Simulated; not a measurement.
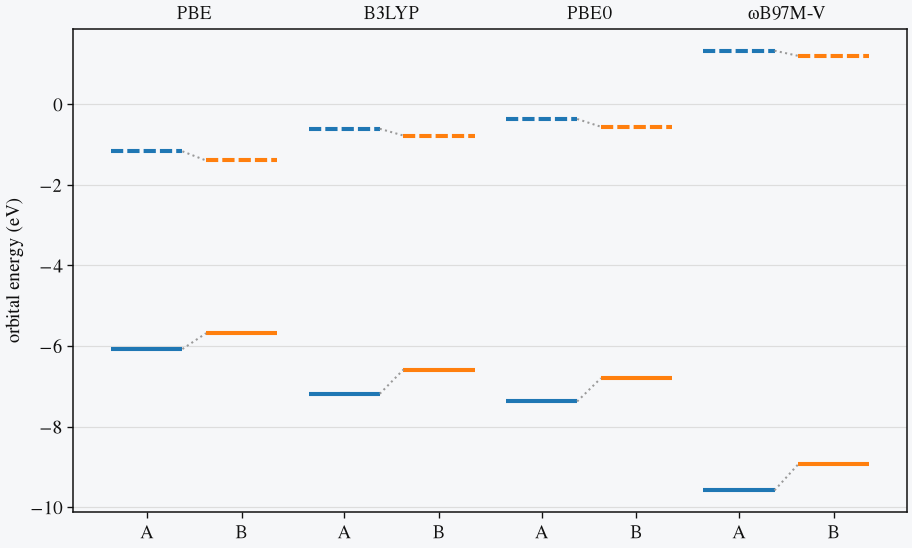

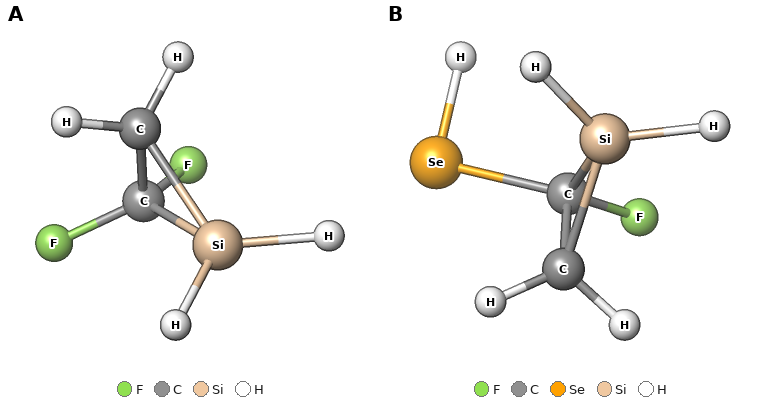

One change: A, C₂H₄F₂Si (SMILES FC1(F)C[SiH2]1), becomes B, C₂H₅FSeSi (SMILES F[C@@]1([SeH])C[SiH2]1). F on C is replaced by SeH. HOMO (solid) and LUMO (dashed) computed in def2-TZVPP at PBE0-D4/def2-TZVP geometries, both minima by their frequencies, gas phase. Empty levels above zero depend strongly on the basis.

What does the change do to HOMO and LUMO?

Answer. PBE: the HOMO rises by 0.39 eV, the LUMO falls by 0.23 eV, and the separation goes from 4.91 to 4.29 eV. B3LYP: the HOMO rises by 0.60 eV, the LUMO falls by 0.17 eV, and the separation goes from 6.58 to 5.81 eV. PBE0: the HOMO rises by 0.58 eV, the LUMO falls by 0.19 eV, and the separation goes from 7.01 to 6.24 eV. ωB97M-V: the HOMO rises by 0.65 eV, the LUMO falls by 0.13 eV, and the separation goes from 10.91 to 10.14 eV.

Do the functionals agree on the effect?

Answer. They agree on the direction for both levels; the HOMO shift lies between 0.39 and 0.65 eV and the LUMO shift between −0.23 and −0.13 eV, while the separations themselves differ by up to 6.0 eV between functionals.
